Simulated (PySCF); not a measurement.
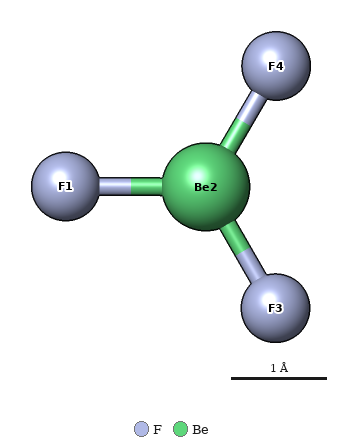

**Figure 1.** The structure as given in the input (ball-and-stick view, seen on its broad side; atoms are numbered from 1 in the order of the input). Sticks mark near contacts.

**BeF3 (charge −1): spin–spin coupling calculation**

BeF3, charge −1, computed with B3LYP/pcJ-1 indirect spin-spin coupling, non-relativistic, gas phase (PySCF 2.14.0).

The geometry comes from this level: PBE0-D3(BJ)/def2-TZVPD. Figures and captions count atoms from 1; the log counts them from 0 in places.

**Input file**
```
{"job": {"kind": "j", "xc": "B3LYP", "basis": "pcJ-1"}, "charge": -1, "multiplicity": 1, "parts": [{"atoms": "0-2", "charge": 0, "multiplicity": 1}, {"atoms": "3-3", "charge": -1, "multiplicity": 1}]}
F      0.028854     0.875247    -0.989703
Be     0.547019    -0.108440    -0.022735
F     -0.277819    -0.515636     1.128679
F      1.891643    -0.683633    -0.204797
```

The first line tells a small driver script what to run in PySCF; the rest is the geometry in Å.

Hardware: 1 CPU thread, shared host.

Run as:
```bash
OMP_NUM_THREADS=1 python <driver script> task.json out
```

**What the program printed**
```
coarse grid: 4320 points
cycle   1  E = -314.3945359709  dE = -2.459e-02  |g| = 1.074e+00  |ddm| = 1.537e+00
cycle   2  E = -314.2248461280  dE =  1.697e-01  |g| = 1.593e+00  |ddm| = 1.079e+00
cycle   3  E = -314.5609842082  dE = -3.361e-01  |g| = 3.123e-02  |ddm| = 6.357e-01
cycle   4  E = -314.5611091940  dE = -1.250e-04  |g| = 9.982e-03  |ddm| = 2.180e-02
cycle   5  E = -314.5611236865  dE = -1.449e-05  |g| = 9.624e-04  |ddm| = 4.923e-03
cycle   6  E = -314.5611238176  dE = -1.312e-07  |g| = 5.917e-05  |ddm| = 4.577e-04
final grid: 45840 points
cycle   7  E = -314.5673020326  dE = -1.876e-04  |g| = 7.394e-03  |ddm| = 1.565e-02
cycle   8  E = -314.5672975217  dE =  4.511e-06  |g| = 9.493e-03  |ddm| = 6.638e-03
cycle   9  E = -314.5673089130  dE = -1.139e-05  |g| = 5.089e-04  |ddm| = 3.755e-03
cycle  10  E = -314.5673089407  dE = -2.775e-08  |g| = 6.637e-05  |ddm| = 2.072e-04
cycle  11  E = -314.5673089410  dE = -2.462e-10  |g| = 5.051e-05  |ddm| = 4.508e-05
cycle  12  E = -314.5673089413  dE = -3.243e-10  |g| = 7.754e-06  |ddm| = 2.216e-05
converged SCF energy = -314.5673089413

Indirect spin-spin couplings (Hz)
  i      j    bonds     total        FC       PSO       DSO        SD
  0 F    2 F    2    -50.057    24.832   -77.031    -0.531     2.673
  0 F    3 F    2    -50.179    24.704   -77.026    -0.531     2.674
  2 F    3 F    2    -49.891    25.121   -77.193    -0.530     2.711

== part 1 alone, relaxed ==
coarse grid: 3240 points
cycle   1  E = -214.4707782489  dE =  8.553e-02  |g| = 8.468e-01  |ddm| = 1.479e+00
cycle   2  E = -214.2725026900  dE =  1.983e-01  |g| = 1.472e+00  |ddm| = 9.408e-01
cycle   3  E = -214.5812756961  dE = -3.088e-01  |g| = 1.506e-02  |ddm| = 5.885e-01
cycle   4  E = -214.5812965344  dE = -2.084e-05  |g| = 6.386e-03  |ddm| = 1.074e-02
cycle   5  E = -214.5813031870  dE = -6.653e-06  |g| = 7.375e-04  |ddm| = 3.122e-03
final grid: 34240 points
cycle   6  E = -214.5923289153  dE = -1.721e-04  |g| = 3.991e-03  |ddm| = 1.359e-02
cycle   7  E = -214.5923275270  dE =  1.388e-06  |g| = 4.916e-03  |ddm| = 3.248e-03
cycle   8  E = -214.5923307027  dE = -3.176e-06  |g| = 7.131e-04  |ddm| = 2.104e-03
cycle   9  E = -214.5923307673  dE = -6.460e-08  |g| = 6.629e-05  |ddm| = 2.543e-04
cycle  10  E = -214.5923307679  dE = -5.951e-10  |g| = 7.570e-06  |ddm| = 3.194e-05
converged SCF energy = -214.5923307679

Indirect spin-spin couplings (Hz)
  i      j    bonds     total        FC       PSO       DSO        SD
  0 F    2 F    2     66.693    -6.758    35.989    -1.538    39.000
```

**Results in brief**

| quantity | value |
| --- | --- |
| outcome | converged |
| total energy | −314.567309 hartree |
| HOMO | −2.88 eV |
| LUMO | 6.77 eV |
| wall time | 6 s |
| peak memory | 0.49 GiB |

Hardware: one thread of Arm Neoverse N1. The machine was shared with other jobs.
